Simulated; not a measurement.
Single-point calculation of SnSi3

SnSi3 (4 atoms in the cell), computed with DFT, HSE06, plane waves, PAW, no spin polarisation (unnamed code).

The structure was built on a prototype by a generator. The geometry comes from this level: r2SCAN.

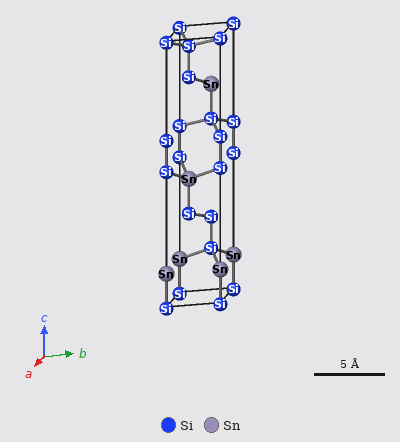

The structure (ball-and-stick view of the cell 3 times as large as that of the calculation, set on its symmetry axes, seen slightly off an axis).

**Input**
```yaml
crystal:
  lattice:
    - [2.0239181879, 1.1685097106, 6.6336726392]
    - [-2.0239181879, 1.1685097106, 6.6336726392]
    - [0.0, -2.3370194212, 6.6336726392]
  atoms:
    - { symbol: Si, position: [1.0061337069, 0.0061337069, 0.0061337069] }
    - { symbol: Si, position: [0.4931881577, 0.4931881577, 0.4931881577] }
    - { symbol: Si, position: [0.3753444185, 0.3753444185, 0.3753444185] }
    - { symbol: Sn, position: [0.8753337169, 0.8753337169, 0.8753337169] }
kpoints:
  mp_grid: { grid: [4, 4, 4] }
  band_path:
    path:
      - [0.0, 0.0, 0.0]
      - [-0.5, -0.5, -0.5]
      - [-0.5, -0.1873521332, -0.8126478668]
      - [-0.1873521332, 0.1873521332, -0.5]
      - [0.0, 0.0, -0.5]
      - [0.0, 0.3436760666, -0.3436760666]
      - [-0.3436760666, 0.0, -0.6563239334]
      - [-0.5, 0.0, -0.5]
      - [0.135417, -0.4375, -0.4375]
    npoints: 1
hamiltonian:
  xc: hse06
scf:
  occupations: { method: fixed }
  n_extra_bands: 5
output:
  forces: true
  stress: true
  eigenvalues: true
  write_density: true
  write_potential: true
  elf: true
  volumetric_format: npy
```

Run as:
```bash
dft run input.yaml --threads 4 --pin off --max-ram 5529MiB --backend cpu --events-out ev --progress --plain --runs-dir out
```

**Log**
```
Warning: output.stress: scf.convergence.dr2_threshold = 1e-7 eV (the SCF's general default) is looser than the 4e-10 eV advised for a printed stress (1e-10 eV for each atom of the cell: 4). What an SCF threshold leaves in a stress goes as its square root, and in the free energy as the threshold itself, and one threshold admits the most on a small cell: of the crystals measured, under no hybrid functional and no lock of the moments, on runs that ended without the residual-converged pass, on stresses that held no estimate of that error, the worst erred by over 100 MPa in a component at 1e-7 eV an atom and by under 5 at 1e-10. Set scf.convergence.dr2_threshold to 4e-10 eV or tighter. The threshold is an SCF's pass mark: one that does not reach it within its budget of iterations ends unconverged, or closes short of it on a stop that the run arms, and scf.convergence.dr2_threshold's page says what that costs each kind of run
Warning: output.stress: scf.exx.energy_threshold = 1e-6 eV is looser than the 4e-8 eV advised for a stress under a hybrid functional (1e-8 eV for each atom of the cell: 4). Every SCF of the exchange loop can meet its threshold on dr2 while the loop round them stops early: no threshold on dr2 bounds what that leaves in the stress. Set scf.exx.energy_threshold to 4e-8 eV or tighter. The threshold is the loop's pass mark: a loop that does not reach it within its budget of cycles ends unconverged, and scf.exx.energy_threshold's page has the law
basis.fft_grid_basis auto: the FFT boxes are laid along the combinations [[1, -1, 0], [0, 1, 0], [0, -1, 1]] of the cell's own vectors, 4.048, 7.033 and 4.048 Å long. The dense box has 30×48×30 points. Along the cell's own vectors, as sized, it would have 48×48×48, 2.56 times as many. Of the 6 symmetry operations that the crystal satisfies within crystal.symmetry.tolerance (time reversal apart; of a slab, those that keep its plane) the dense box along the cell's own vectors carries 6, and the one as laid loses 4 of those. basis.fft_grid_basis: typed keeps the cell's own vectors: state it where this run's energies or levels are differenced outside the engine with another run's, or held beside a run that keeps those vectors. Those combinations have planes normal to reciprocal vector 3, as the cell's own vectors have. Each planar average written beside output.write_density, output.write_potential has a row for each plane of the box: 30. The volumetric files lie along those combinations, not along the cell's own vectors: a cube or XSF file states them, and fields.json those of NumPy files.
scf.n_extra_bands = 5 over 13 filled bands (N_el = 26.0): the run solves 18 bands
Engine: dft, aarch64-unknown-linux-gnu
Pseudopotentials: kind: paw
Pseudopotential: Si, paw, valence charge 4, recommended cutoff 420 eV (normal), Si.paw
Pseudopotential: Sn, paw, valence charge 14, recommended cutoff 420 eV (normal), Sn.paw
Functional definition: HSE06
  parameter a = 0.25
  parameter omega = 0.11/bohr
  exchange = pbe_x - a*pbe_x_sr(omega) + a*exact_x_sr(omega)
  correlation = pbe_c
davidson cushion auto → on  (no smearing: the cushion is to keep the highest requested band from converging to the state above it; pin scf.eigensolver.cushion to override)
Crystal: 4 atoms, lattice volume = 94.131 Å³
Basis set: ecut = 420 eV, 1853 PW (Γ), FFT grids on a1−a2, a2, −a2+a3, exchange–correlation on 60×96×60 points (8 copies of the dense FFT grid, shifted against one another)
Bands: 18, of which v1, the nominal top of the filled ones, is band 13 counted from 1 (12 counted from 0)
Symmetry: 6 space group operations
Space group: R3m (ITA 160), of the structure as read, at distance tolerance 4.5e-5 Å
k-points: 13 of 64 (time reversal used)
Non-local potential: Si, projectors of the file, l = 0: 2, l = 1: 2, l = 2: 2
Non-local potential: Sn, projectors of the file, l = 0: 2, l = 1: 2, l = 2: 2, l = 3: 2
PAW form: soft (Blöchl's): semilocal exchange-correlation on the pseudo side does not see the compensation charge
PAW frozen core: Si, regenerated for the run's functional, and the local potential with it (the file was generated under x = pbe(κ = 0.804, μ = 0.2195149727645171), c = pbe(β = 0.06672455060314922))
PAW frozen core: Sn, regenerated for the run's functional, and the local potential with it (the file was generated under x = pbe(κ = 0.804, μ = 0.2195149727645171), c = pbe(β = 0.06672455060314922))
PAW one-centre angular grid: Si, 110 points (default); XC on 64 Gauss nodes
PAW one-centre angular grid: Sn, 590 points (default); XC on 64 Gauss nodes
Initial density: superposition of atomic densities (neutral atoms: chi_scale 0, normalization atom), corrected by the library's trained network
Initial wavefunctions: pseudopotential atomic-orbital guess
Functional: x = pbe(κ = 0.804, μ = 0.2195149727645171), c = pbe(β = 0.06672455060314922), warm-up for x = pbe(κ = 0.804, μ = 0.2195149727645171) + 0.25 (exact − pbe) at short range (hse, ω = 0.20786987370883472 Å⁻¹), c = pbe(β = 0.06672455060314922); HSE06 as pw.x's `hse` composes it (authors' and Libxc's form: `xc: wpbeh`)
SCF iter   1: F=—  HF=-7930.869759 eV  |F-HF|=—  |Δ(HF+E_count)|=         —  Δρ=2.08e-3  dr2=1.33e-2  ethr=1.77e-3  ⟨swp⟩=9.0  Hψ=1264  notcnv=0
preconditioner: auto → none  [insulator: Δε(μ)=0.295 eV  Ē_g=7.863 eV  n_scr=22 (ndim 8)  ℏωp=15.3 eV  f_vac=0.000]
SCF iter   2: F=—  HF=-7930.868455 eV  |F-HF|=—  |Δ(HF+E_count)|=   1.30e-3  Δρ=1.11e-3  dr2=3.40e-3  ethr=5.11e-5  ⟨swp⟩=4.8  Hψ=769  notcnv=0
iter 3 solved again at ethr=1.16e-6 eV; its pass at ethr=1.31e-5 eV (dr2=3.02e-4 eV) is discarded
SCF iter   3: F=—  HF=-7930.867753 eV  |F-HF|=—  |Δ(HF+E_count)|=   7.01e-4  Δρ=5.61e-4  dr2=3.03e-4  ethr=1.16e-6  ⟨swp⟩=3.2  Hψ=1183  notcnv=0
SCF iter   4: F=—  HF=-7930.867926 eV  |F-HF|=—  |Δ(HF+E_count)|=   1.73e-4  Δρ=2.63e-4  dr2=3.03e-4  ethr=1.16e-6  ⟨swp⟩=4.0  Hψ=698  notcnv=0
SCF iter   5: F=-7930.867878 eV  HF=-7930.867875 eV  |F-HF|=3.36e-6  |Δ(HF+E_count)|=   5.16e-5  Δρ=5.80e-5  dr2=2.84e-6  ethr=1.16e-6  ⟨swp⟩=3.0  Hψ=607  notcnv=0
SCF 1 stopped early in 5 iterations: F = -7930.867878 eV  dr2 = 2.84e-6
  greatest PAW one-centre occupation: 0.990 electrons in one spin orbital (limit 2), on the Sn atom at site 3 (counted from 0), in its partial waves of l = 2
Initial density: handed on by an earlier stage of this run
Initial wavefunctions: those handed on with the density
Functional: x = pbe(κ = 0.804, μ = 0.2195149727645171) + 0.25 (exact − pbe) at short range (hse, ω = 0.20786987370883472 Å⁻¹), c = pbe(β = 0.06672455060314922); HSE06 as pw.x's `hse` composes it (authors' and Libxc's form: `xc: wpbeh`)
Exchange kernel: α = 0.2500, screened, ω = 0.2079 Å⁻¹, Wigner–Seitz truncation, v(0) = 1036.8219 eV·Å³, q-mesh 4×4×4, nearest image of the exchange supercell L = 16.19 Å, pair-density grid 24×45×24, without the augmentation charges, whose exchange is taken in its separable form by FFT convolution over the k-point mesh (the finest that the files' search goes to), smooth part of the exact exchange by density-matrix convolution
Frozen-core exchange: fock
SCF iter   1: F=—  HF=-7936.502024 eV  |F-HF|=—  |Δ(HF+E_count)|=         —  Δρ=4.03e-3  dr2=1.12e-2  ethr=1.09e-7  ⟨swp⟩=9.9  Hψ=1658  notcnv=0
preconditioner: auto → none  [insulator: Δε(μ)=0.737 eV  Ē_g=9.052 eV  n_scr=22 (ndim 8)  ℏωp=15.3 eV  f_vac=0.000]
SCF iter   2: F=—  HF=-7936.498267 eV  |F-HF|=—  |Δ(HF+E_count)|=   3.76e-3  Δρ=1.56e-3  dr2=2.21e-3  ethr=1.09e-7  ⟨swp⟩=6.1  Hψ=1121  notcnv=0  defer=1
SCF iter   3: F=—  HF=-7936.505801 eV  |F-HF|=—  |Δ(HF+E_count)|=   7.53e-3  Δρ=9.98e-4  dr2=7.10e-4  ethr=1.09e-7  ⟨swp⟩=5.7  Hψ=1134  notcnv=0  defer=3
SCF iter   4: F=—  HF=-7936.505624 eV  |F-HF|=—  |Δ(HF+E_count)|=   1.78e-4  Δρ=2.52e-4  dr2=1.71e-4  ethr=1.09e-7  ⟨swp⟩=5.0  Hψ=1002  notcnv=0
SCF iter   5: F=—  HF=-7936.505591 eV  |F-HF|=—  |Δ(HF+E_count)|=   3.21e-5  Δρ=9.76e-5  dr2=4.12e-5  ethr=1.09e-7  ⟨swp⟩=4.2  Hψ=814  notcnv=0
SCF iter   6: F=—  HF=-7936.505762 eV  |F-HF|=—  |Δ(HF+E_count)|=   1.71e-4  Δρ=1.06e-4  dr2=1.47e-5  ethr=8.45e-8  ⟨swp⟩=4.5  Hψ=826  notcnv=0
SCF iter   7: F=-7936.505758 eV  HF=-7936.505758 eV  |F-HF|=2.66e-7  |Δ(HF+E_count)|=   3.89e-6  Δρ=2.37e-5  dr2=1.40e-6  ethr=5.38e-8  ⟨swp⟩=2.8  Hψ=545  notcnv=0
SCF 2 stopped early in 7 iterations: F = -7936.505758 eV  dr2 = 1.40e-6
  Residual-converged pass: ⟨swp⟩=4.9  Hψ=791  notcnv=0  max |occ|·‖R‖ = 6.5e-6 eV (tolerance 6.7e-6 eV)  dr2=1.26e-6  dr2_onsite=2.04e-8  max |Δocc| = 0.0e0
hybrid outer 1: dexx = +9.191e-3 eV, tail = 2.29e-5 eV
Exchange kernel: α = 0.2500, screened, ω = 0.2079 Å⁻¹, Wigner–Seitz truncation, v(0) = 1036.8219 eV·Å³, q-mesh 4×4×4, nearest image of the exchange supercell L = 16.19 Å, pair-density grid 24×45×24, without the augmentation charges, whose exchange is taken in its separable form by FFT convolution over the k-point mesh (the finest that the files' search goes to), smooth part of the exact exchange by density-matrix convolution
Frozen-core exchange: fock
SCF iter   1: F=—  HF=-7936.505653 eV  |F-HF|=—  |Δ(HF+E_count)|=         —  Δρ=1.88e-5  dr2=7.18e-7  ethr=4.41e-7  ⟨swp⟩=3.1  Hψ=546  notcnv=0
preconditioner: auto → none  [insulator: Δε(μ)=0.752 eV  Ē_g=9.062 eV  n_scr=22 (ndim 8)  ℏωp=15.3 eV  f_vac=0.000]
SCF iter   2: F=—  HF=-7936.505653 eV  |F-HF|=—  |Δ(HF+E_count)|=   2.68e-7  Δρ=8.80e-6  dr2=8.47e-8  ethr=1.92e-9  ⟨swp⟩=5.0  Hψ=905  notcnv=0
SCF iter   3: F=—  HF=-7936.505653 eV  |F-HF|=—  |Δ(HF+E_count)|=   2.87e-7  Δρ=2.35e-6  dr2=1.02e-8  ethr=1.81e-10  ⟨swp⟩=5.5  Hψ=833  notcnv=0  defer=2
SCF iter   4: F=—  HF=-7936.505653 eV  |F-HF|=—  |Δ(HF+E_count)|=   2.87e-9  Δρ=9.12e-7  dr2=1.25e-9  ethr=3.29e-11  ⟨swp⟩=3.9  Hψ=698  notcnv=0
SCF iter   5: F=-7936.505653 eV  HF=-7936.505653 eV  |F-HF|=1.16e-10  |Δ(HF+E_count)|=   4.51e-9  Δρ=2.86e-7  dr2=2.06e-10  ethr=3.19e-12  ⟨swp⟩=5.8  Hψ=932  notcnv=0  defer=5
SCF 3 converged in 5 iterations: F = -7936.505653 eV  dr2 = 2.06e-10
  Residual-converged pass: ⟨swp⟩=2.5  Hψ=465  notcnv=0  max |occ|·‖R‖ = 5.7e-7 eV (tolerance 5.7e-7 eV)  dr2=2.06e-10  dr2_onsite=6.74e-12  max |Δocc| = 0.0e0
```

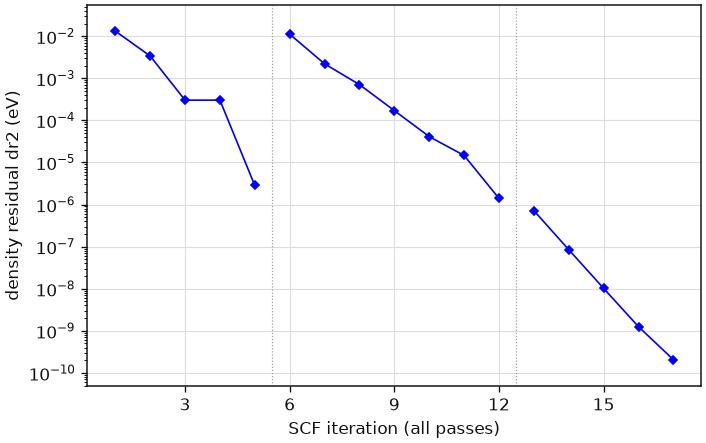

Convergence of the self-consistent field: density residual dr2 against the SCF iteration. The run starts with a semilocal functional; after that each stretch between dotted lines is one SCF of the hybrid functional between two exact rebuilds of the exchange operator by the outer loop. Early passes are stopped at a loose threshold. The passes take 5, 7 and 5 iterations.

```
hybrid outer 2: dexx = +3.109e-7 eV, tail = 6.85e-9 eV, Δε = 4.37e-4 eV (about 1.20e-5 eV left of the loop's levels), ΔF = 6.27e-3 eV/Å (tail 7.98e-4)
the search or the solves at the SCF's close seem to have found levels that the self-consistency loop had missed (the run counts 1). By its estimate they hold under 1e-12 electrons; where the run keeps them, the occupations were computed again with them
NSCF: frozen V_eff on 9 k-points
hybrid SCF converged: 2 outer / 12 inner (+5 warm-up), last move |dexx| = 3.11e-7 eV, tail = 6.85e-9 eV
Stability not checked: this state was not tested for a lower state beside it, because the functional holds exact exchange (a hybrid, or Hartree-Fock), whose exchange loop this test does not read (fock_operator; see scf.lower_state_search)
Free energy (F): -7936.505653 eV
Frozen-core exchange: fock
Harris-Foulkes:  -7936.505653 eV  (|F-HF|=1.16e-10)
Internal energy: -7936.505653 eV  (E = F + TS)
E sigma→0 (E₀):  -7936.505653 eV
Fermi energy:    6.863948 eV
--- Per-component energies (eV) ---
  E_band       = -147.532117
  E_kinetic    = 307.375613
  E_local      = -1472.903233  (includes V_loc(G=0)·N_el)
  E_nonlocal   = 42.490910
  E_hartree    = 808.009932
  E_xc         = -434.110419
  E_vxc        = -189.977908  (∫ρ·V_xc dr)
  E_exx        = -52.985002  (= α·E_x^exact, valence–valence)
  E_paw        = -5743.054377  (= ΣΔE_a)
  E_vpaw       = -344.566937  (= ΣTr[D̂ρ^β])
  E_aug_tail   = 0.000018  (compensation charges beyond the density's cutoff)
  E_ewald      = -1391.410619
  E_core_change = 0.081524  (= ΣΔE_core)
  E_smearing   = -0.000000  (= −TS)
  E_closure    = 0.000000  (closes the sum)
  Σ components = -7936.505653   (vs F -7936.505653, Δ=0.00e0)
--- Forces (eV/Å), atoms counted from 1 ---
  atom   1  Si    -0.00000000    -0.00000000     0.00989107
  atom   2  Si    -0.00000000     0.00000000     0.02448816
  atom   3  Si     0.00000000     0.00000000    -0.00644629
  atom   4  Sn     0.00000000     0.00000000    -0.02778323
  max |Σ_I F_I| component: 1.50e-4 eV/Å
--- Stress (GPa, compression-positive) ---
        0.163913       0.000000       0.000000
        0.000000       0.163913      -0.000000
        0.000000      -0.000000      -0.790573
  P = ⅓ Tr σ = -0.1542 GPa (-1.542 kbar)
--- Band table (eV; the first three rows and the last of 13) ---
  k-point 0: bands = ["-16.5529", "-16.5523", "-16.5523", "-16.4851", "-16.4851", "-6.2640", "-3.8854", "-0.9411", "4.9331", "4.9331", "6.4326", "6.8639", "6.8639", "7.8436", "9.3006", "9.5005", "9.5005", "9.8698"]
  k-point 1: bands = ["-16.5627", "-16.5418", "-16.5394", "-16.4894", "-16.4803", "-5.5169", "-3.2649", "-0.7401", "2.2230", "3.2299", "4.2275", "5.1795", "5.4976", "8.5557", "9.4595", "10.3567", "11.4055", "11.6235"]
  k-point 2: bands = ["-16.5708", "-16.5341", "-16.5299", "-16.4921", "-16.4727", "-3.7430", "-3.2711", "-0.5813", "-0.2122", "2.7436", "2.9686", "3.7392", "4.6762", "8.0904", "9.2052", "11.3731", "11.5251", "12.2570"]
  k-point 12: bands = ["-16.5527", "-16.5523", "-16.5523", "-16.4851", "-16.4851", "-5.6297", "-5.2408", "1.9816", "2.4845", "5.0959", "5.0959", "6.3533", "6.3533", "7.9311", "9.4283", "10.2012", "10.2012", "11.1331"]
```

**File rho_z.tsv**
```
# z_ang	rho[e/angstrom^3]
# format = dft-planar-average/11
# lattice	2.023918188	1.168509711	6.633672639
# lattice	-2.023918188	1.168509711	6.633672639
# lattice	0.000000000	-2.337019421	6.633672639
# sites	4
# site	14	2.023918188	1.168509711	6.755739650
# site	14	0.000000000	0.000000000	9.814946363
# site	14	0.000000000	0.000000000	7.469735998
# site	50	0.000000000	0.000000000	17.420031984
0.000000	3.405880e-1
0.234443	2.774825e-1
0.468886	2.361169e-1
0.703330	2.136220e-1
0.937773	2.035784e-1
1.172216	1.995941e-1
1.406659	1.971135e-1
1.641103	1.938312e-1
1.875546	1.891435e-1
2.109989	1.832958e-1
2.344432	1.769043e-1
2.578876	1.709125e-1
2.813319	1.664896e-1
3.047762	1.646448e-1
3.282205	1.658398e-1
3.516649	1.698775e-1
3.751092	1.761446e-1
3.985535	1.841768e-1
4.219978	1.943798e-1
4.454422	2.087071e-1
4.688865	2.310552e-1
4.923308	2.668552e-1
5.157751	3.209049e-1
5.392195	3.928854e-1
5.626638	4.726044e-1
5.861081	5.398765e-1
6.095524	5.722784e-1
6.329968	5.573024e-1
6.564411	5.000409e-1
6.798854	4.201185e-1
```

**File v_z.tsv**
```
# z_ang	v_es[eV]	v_tot[eV]
# format = dft-planar-average/11
# xc	hse06
# density_cutoff_ev	1680
# datasets	Si=:simpson_from_first_knot:soft:fock:shift=0	Sn=:simpson_from_first_knot:soft:fock:shift=0
# lattice	2.023918188	1.168509711	6.633672639
# lattice	-2.023918188	1.168509711	6.633672639
# lattice	0.000000000	-2.337019421	6.633672639
# sites	4
# site	14	2.023918188	1.168509711	6.755739650
# site	14	0.000000000	0.000000000	9.814946363
# site	14	0.000000000	0.000000000	7.469735998
# site	50	0.000000000	0.000000000	17.420031984
0.000000	2.350267e0	-5.791666e0
0.234443	2.203362e0	-5.768083e0
0.468886	2.422701e0	-5.381164e0
0.703330	2.955985e0	-4.704315e0
0.937773	3.633174e0	-3.918803e0
1.172216	4.183952e0	-3.291764e0
1.406659	4.399926e0	-3.048156e0
1.641103	4.239145e0	-3.240042e0
1.875546	3.743120e0	-3.778284e0
2.109989	3.012252e0	-4.526936e0
2.344432	2.215637e0	-5.340958e0
2.578876	1.515547e0	-6.074230e0
2.813319	1.037265e0	-6.579534e0
3.047762	8.519550e-1	-6.765542e0
3.282205	9.868058e-1	-6.604357e0
3.516649	1.418309e0	-6.122552e0
3.751092	2.076616e0	-5.410639e0
3.985535	2.817455e0	-4.644565e0
4.219978	3.467762e0	-3.984674e0
4.454422	3.969123e0	-3.481966e0
4.688865	4.407275e0	-3.104210e0
4.923308	4.835631e0	-2.813881e0
5.157751	5.207096e0	-2.615393e0
5.392195	5.461325e0	-2.540892e0
5.626638	5.517591e0	-2.643157e0
5.861081	5.313027e0	-2.968893e0
6.095524	4.859224e0	-3.515927e0
6.329968	4.219128e0	-4.201398e0
6.564411	3.492422e0	-4.897603e0
6.798854	2.819568e0	-5.470583e0
```

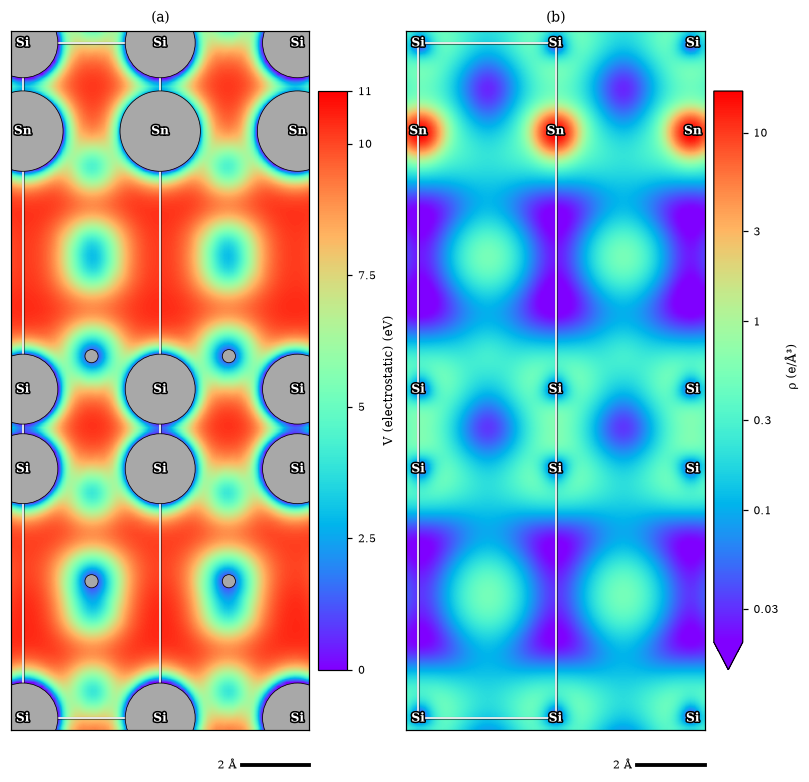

(a) electrostatic potential (local pseudopotential plus Hartree) felt by an electron; (b) valence pseudo-density on the (100) plane of the conventional cell. Grey discs, where drawn, cover atomic cores. The plane passes through Si and Sn nuclei. Si–Si (2.35 Å): ρ is about 0.58 e/Å³ halfway, a local maximum along the line. Si–Sn (2.60 Å): ρ is about 0.46 e/Å³ halfway. Away from the nuclei the density in this plane falls to 0.01 e/Å³ at its lowest. Outside the cores the potential energy rises away from the atoms and is highest about 2.4 Å from the nearest atoms; outside the discs it spans about 10 eV, and its zero is arbitrary. In a PAW calculation such maps are meaningful between the atoms, not at the nuclei.

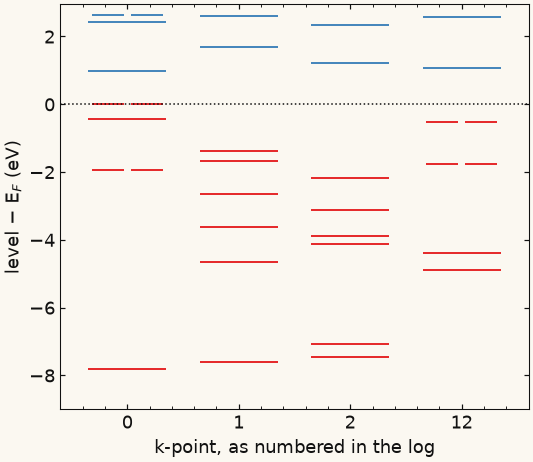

Kohn–Sham levels near the Fermi level (dotted) at the few k-points that the log prints; levels within 0.02 eV of each other stand side by side. Among these points the highest filled and lowest empty levels are 0.98 eV apart; the gap on the full mesh, 0.75 eV, has an edge at a point that isn't printed.

**Key numbers**

- outcome: converged
- space group (tolerance 0.01 Å): R3m (160)
- electrons treated: 26
- free energy: −7936.5057 eV
- Fermi energy: 6.864 eV
- gap on the k-point mesh: 0.75 eV
- pressure: −0.15 GPa
- largest force (length of the vector): 0.028 eV/Å
- hardware: 4 threads of Arm Neoverse V2, 24 GiB of memory available, shared host
- wall time: 42 s (CPU time 2.6 min)
- peak memory: 1.3 GiB

**Remarks**

Warnings of the run: the exchange loop's threshold is looser than advised for the stress; the SCF threshold is looser than advised for the printed stress.
